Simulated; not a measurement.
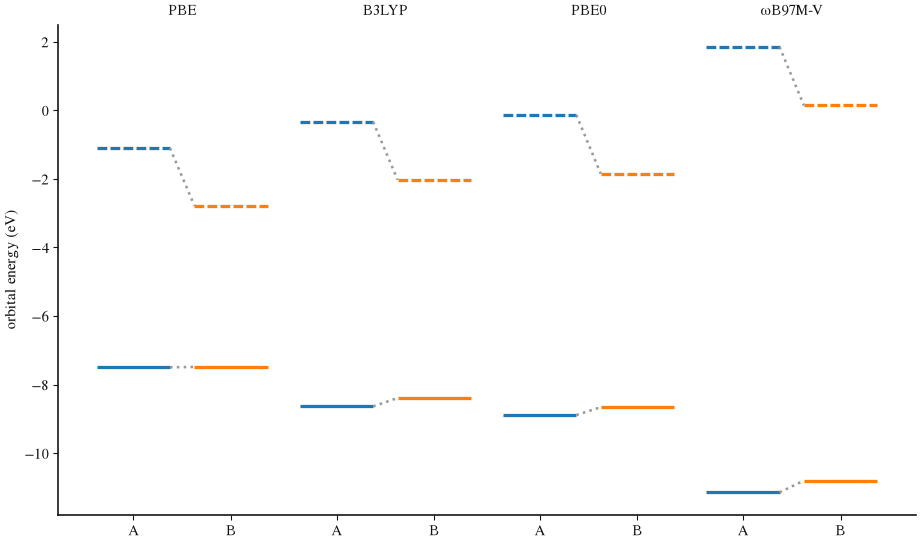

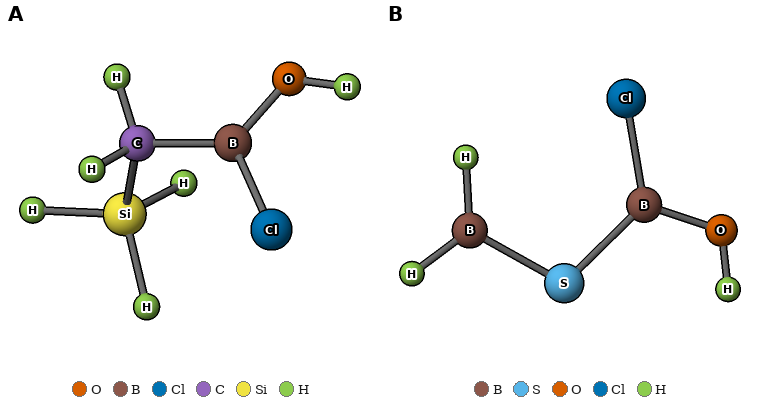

One change: A, CH₆BClOSi (SMILES OB(Cl)C[SiH3]), becomes B, B₂H₃SOCl (SMILES BSB(O)Cl). CH₅Si (bound through C) on B is replaced by BH₂S (bound through S). HOMO (solid) and LUMO (dashed) computed in def2-TZVPP at PBE0-D4/def2-TZVP geometries, both minima by their frequencies, gas phase. Empty levels above zero depend strongly on the basis.

> What does the change do to HOMO and LUMO?

PBE: the HOMO hardly moves, the LUMO falls by 1.67 eV, and the separation goes from 6.39 to 4.70 eV. B3LYP: the HOMO rises by 0.24 eV, the LUMO falls by 1.69 eV, and the separation goes from 8.30 to 6.37 eV. PBE0: the HOMO rises by 0.23 eV, the LUMO falls by 1.71 eV, and the separation goes from 8.75 to 6.81 eV. ωB97M-V: the HOMO rises by 0.34 eV, the LUMO falls by 1.71 eV, and the separation goes from 12.99 to 10.94 eV.

> Do the functionals agree on the effect?

They agree on the direction for both levels; the HOMO shift lies between 0.01 and 0.34 eV and the LUMO shift between −1.71 and −1.67 eV, while the separations themselves differ by up to 6.6 eV between functionals.

Caveats: one conformer of each flexible molecule.
